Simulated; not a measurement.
CH7BFN

```yaml
atoms:
  - { symbol: B, position_ang: [-0.4884, -0.1731, -1.2554] }
  - { symbol: F, position_ang: [-0.8395, -1.5033, -1.0037] }
  - { symbol: H, position_ang: [0.6044, -0.0405, -1.7779] }
  - { symbol: H, position_ang: [-1.3778, 0.4813, -1.7701] }
  - { symbol: H, position_ang: [-1.2101, 0.4005, 0.7135] }
  - { symbol: N, position_ang: [-0.3132, 0.4817, 0.2412] }
  - { symbol: C, position_ang: [0.7413, -0.1541, 1.0456] }
  - { symbol: H, position_ang: [-0.1293, 1.4738, 0.1251] }
  - { symbol: H, position_ang: [0.5231, -1.2181, 1.1081] }
  - { symbol: H, position_ang: [1.6898, -0.0248, 0.5269] }
  - { symbol: H, position_ang: [0.7997, 0.2764, 2.0465] }
```

The reactant side of a reaction path; geometry: PBE0-D4/def2-TZVP.

Theory: RKS PBE0-D4/def2-TZVPP.

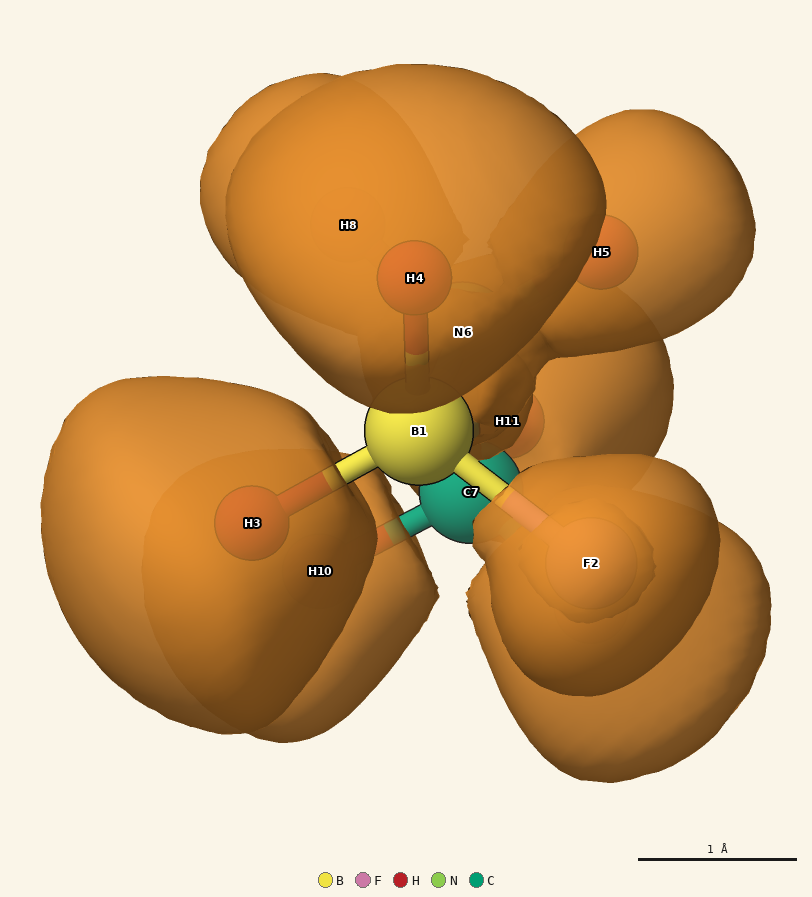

Figure 1. Isosurface of the ELF at 0.75 (orange), seen at an oblique angle. Core shells and regions of very low density are left out.

**Where are the electrons localised?**

The ELF exceeds this value in five regions around hydrogen nuclei, one region on F in which the atom's valence shell and bonds are merged and one joined region spread over several atoms (H, N), in which their bonds and any lone pairs are merged.


B–F (1.40 Å): the ELF peaks at about 0.85 between the atoms; a polar covalent bond. C–N (1.47 Å): the ELF peaks at about 0.95 between the atoms (localised, covalent bonding).

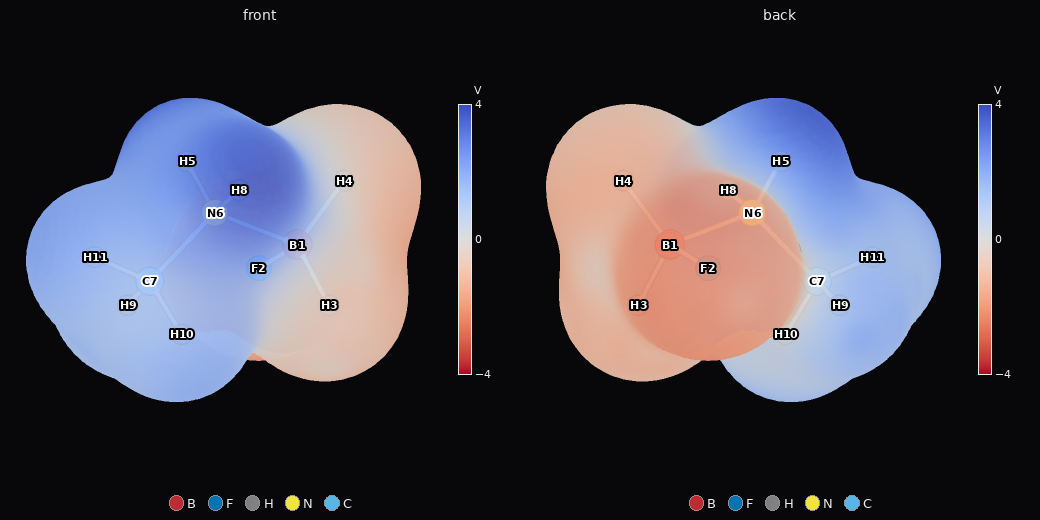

Figure 2. The electrostatic potential painted on the density surface at 0.004 e/bohr³, seen from the front and from behind; the colour scale runs from red (negative) to blue (positive).

**Describe the electrostatic potential map.**

The most negative region (about −2.1 V) lies over F2, the most positive (about +3.5 V) over H5 and H8.

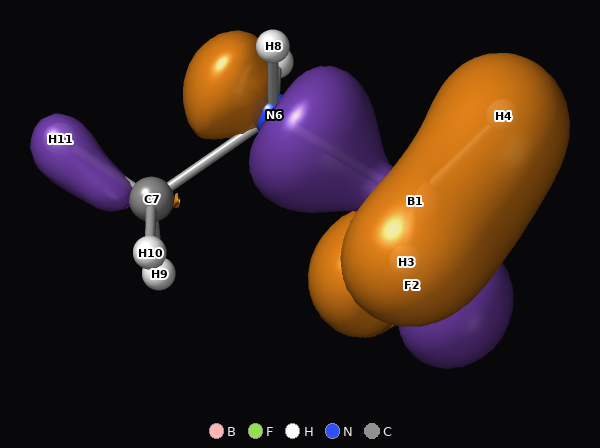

Figure 3. The HOMO−1 at ±0.15 Å⁻³ᐟ² (orange and purple are the two phases), seen at a tilt.

**Where does this orbital lie, and at what energy?**

By Hirshfeld shares it lies mainly on F2 (about 30 %), B1 (about 20 %), N6 (about 20 %), H3 (about 10 %) and H4 (about 10 %). Its energy is −8.79 eV.

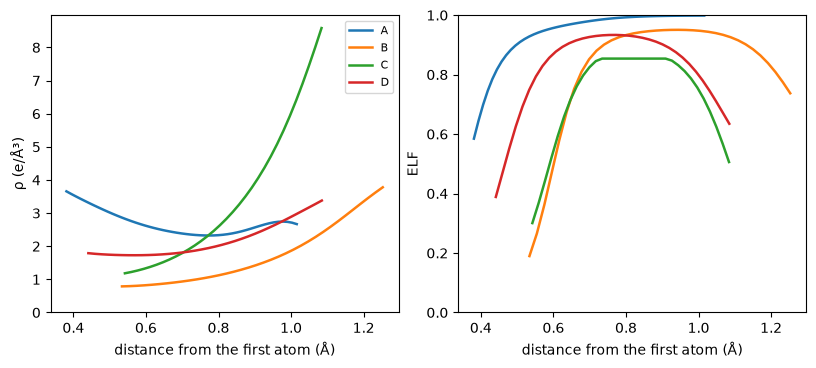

Figure 4. Total electron density and electron localisation function along straight lines between neighbouring atoms. The curves leave out the atomic cores.

**Which curve belongs to which contact (B–F, B–N, C–N and N–H)? The first atom named is at distance zero.**

Curve A: N–H (1.02 Å): ρ at the midpoint is about 3 e/Å³; the ELF climbs to about 1 towards the hydrogen, as it does in any bond to H: a covalent bond by its length. Curve B: B–N (1.64 Å): ρ at the midpoint is about 1.2 e/Å³; the ELF peaks at about 0.95 between the atoms: a polar covalent bond. Curve C: B–F (1.40 Å): ρ is about 1.8 e/Å³ halfway; the ELF peaks at about 0.85 between the atoms (a polar covalent bond). Curve D: C–N (1.47 Å): ρ at the midpoint is about 1.9 e/Å³; the ELF peaks at about 0.95 between the atoms (a covalent bond).

Timing: the PBE0-D4/def2-TZVPP run behind this (11 atoms in its input) needed 1.8 s (wall time) on 4 threads of Arm Neoverse V1. The command was `dft run in.yaml --threads 4 --pin off --events-out ev --progress --plain --max-ram 9574MiB`. The host was shared, so the time is rough. The program was a development build.
